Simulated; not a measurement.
**C3H7BrOSi: density, localisation and related maps**

```xyz
13

C     1.1047   -0.2403   -1.3549
C     0.0782   -0.4749    1.5377
C    -1.3541   -0.2538    1.1694
Br    3.0085   -1.9233    0.8616
O    -1.7308    0.5812    0.3865
Si    0.9731   -1.3658    0.1203
H     0.1053    0.1622   -1.5849
H     1.4967   -0.7712   -2.2345
H     1.7716    0.6054   -1.1293
H     0.2644   -2.6391   -0.1955
H     0.5892    0.4954    1.6502
H     0.1797   -1.0602    2.4633
H    -2.0855   -0.9580    1.6448
```

Geometry: PBE0-D3(BJ)/def2-SVP.

Method: isolated molecule in a Gaussian basis; Kohn-Sham density functional theory, functional PBE0.

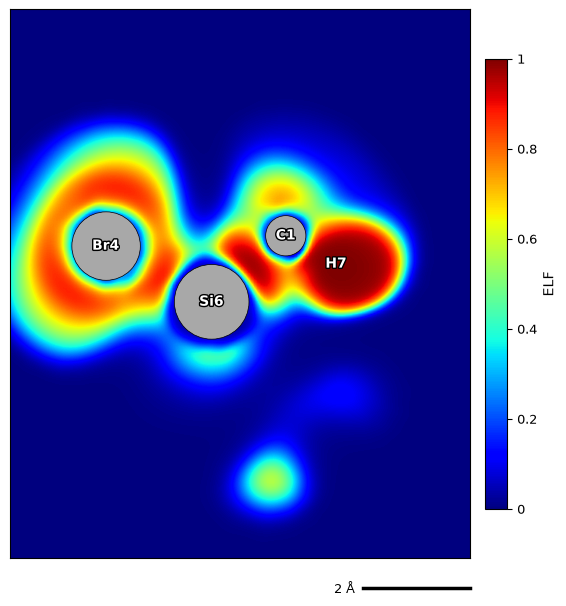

Figure 1. ELF on the plane of atoms C1, Si6 and Br4. Grey discs cover the atomic cores.

> Interpret the plot.

The plane passes through C, Br, Si and H nuclei.
C–Si (1.86 Å): the ELF peaks at about 0.95 between the atoms: a covalent bond.
Si–Br (2.24 Å): the ELF peaks at about 0.85 between the atoms, as expected for a shared but strongly polarised pair.
C–H (1.10 Å): the ELF climbs to about 1 towards the hydrogen, as it does in any bond to H; an ordinary covalent bond to hydrogen.
The ELF also peaks beside Br4, away from the bonds: lone-pair regions.

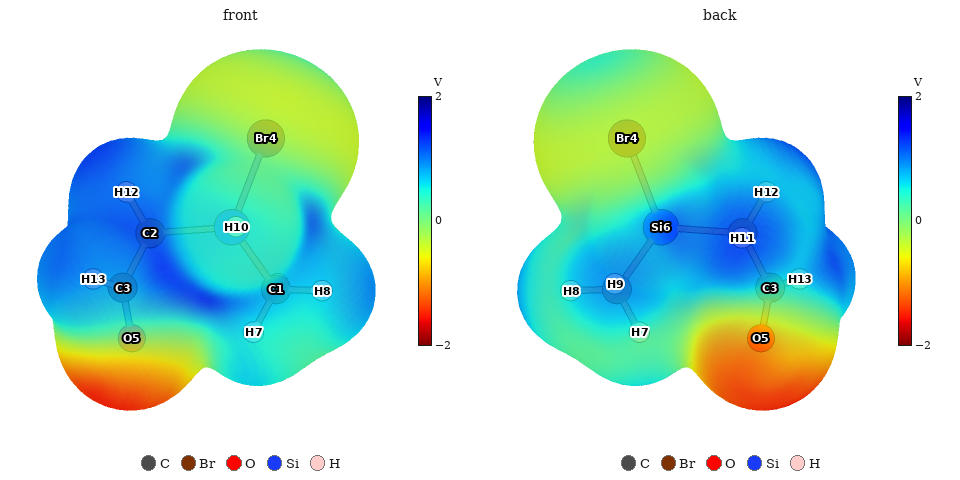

Figure 2. The molecular electrostatic potential painted on the density surface at 0.002 e/bohr³, seen from the front and from behind; the colour scale runs from red (negative) to blue (positive).

> Describe the electrostatic potential map.

The most negative region (about −1.5 V, or −35 kcal/mol for a unit charge) lies over O5, the most positive (about +1.3 V, or +30 kcal/mol for a unit charge) over C3, Si6 and H12. Br4 shows a σ-hole: about +0.4 V, or +9 kcal/mol for a unit charge at the tip opposite its bond, against about −0.3 V, or −7 kcal/mol for a unit charge on its flanks. O5 is a likely acceptor of a hydrogen bond.

> What dipole moment does the calculation give?

Its dipole moment is 0.94 D.

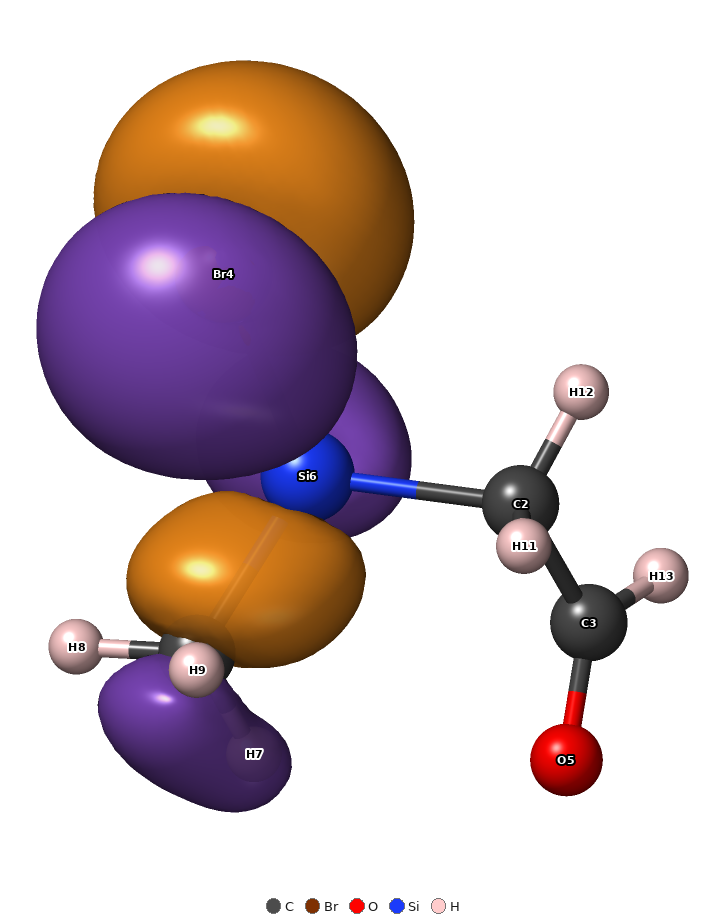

Figure 3. The HOMO−1 at ±0.08 Å⁻³ᐟ² (orange and purple are the two phases), seen at an oblique angle.

> Where does this orbital lie, and at what energy?

Its weight (Hirshfeld) is mainly on Br4 (about 75 %), Si6 (about 10 %) and C1 (about 5 %); largely a lone pair of Br4. Its energy is −8.44 eV.

The run behind this (13 atoms in its input) needed 11 s of wall time on 2 threads of Intel Xeon Platinum 8375C (Ice Lake). Command: `dft run input.yaml --threads 2 --pin off --max-ram 5220MiB --events-out events.jsonl --progress --plain --runs-dir runs`. The host was shared, and the program was a development build.
